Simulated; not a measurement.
# Energy cuts through the bands of the MXene Hf₃N₂

The MXene sheet Hf₃N₂, without end groups, relaxed in the plane (a = 3.160 Å in the plane). On the left, the states along lines of the zone; on the right, cuts at fixed wave vector, each scaled to its own maximum. Taken from a PBE calculation by the program (a plane-wave cutoff of 420 eV and 12 × 12 × 1 k-points). Zero is the Fermi level.

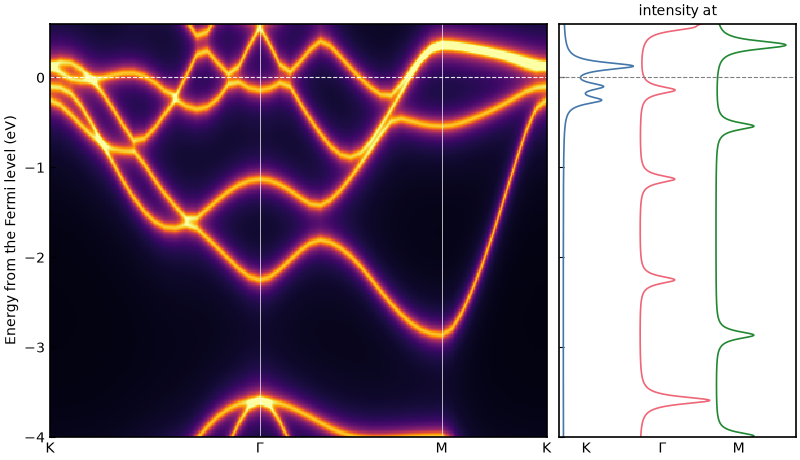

## Exercises

1. At which energies does the curve at M peak, counting down from zero?
2. Is this a metal or does it have a gap?

## Answers

1. At −0.54 and −2.87 eV (and deeper ones).
2. Bands cross the Fermi level on this path, so the sheet is a metal in this calculation.

For this picture levels are drawn 100 meV wide (full width at half height), and joined by number between the computed points, so a crossing can look like a narrow gap; bright means much weight. Intensities here are pure spectral weight; light polarisation and matrix elements would change them. Photoemission itself sees only the part below zero. The run has no spin–orbit coupling, which matters for Hf.

Run time: 9 s on 8 threads of Arm Neoverse N1, shared host (SCF, states at listed k-points, fields at the nuclei and DOS, PBE, Hf3N2, 5 atoms, k-mesh 12×12×1, cutoff 420 eV).
